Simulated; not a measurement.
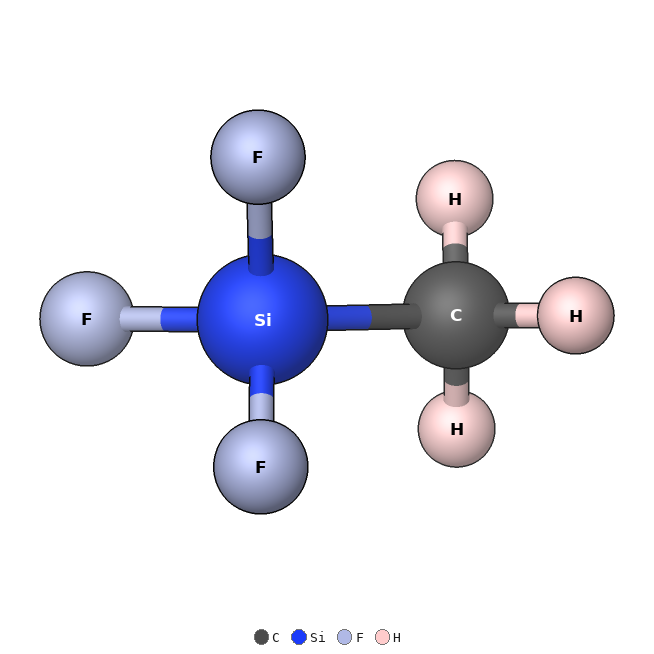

Geometry: moved along internal coordinates away from the minimum. Method: RKS r2SCAN-D4/def2-TZVPP.

What does the calculation give?

The species is CH₃F₃Si (`C[Si](F)(F)F`).
- dispersion correction: −3.2 kJ/mol

The r2SCAN-D4/def2-TZVPP run behind this (8 atoms in its input) took 2.5 s on 4 threads (processor not recorded). The program was a development build.
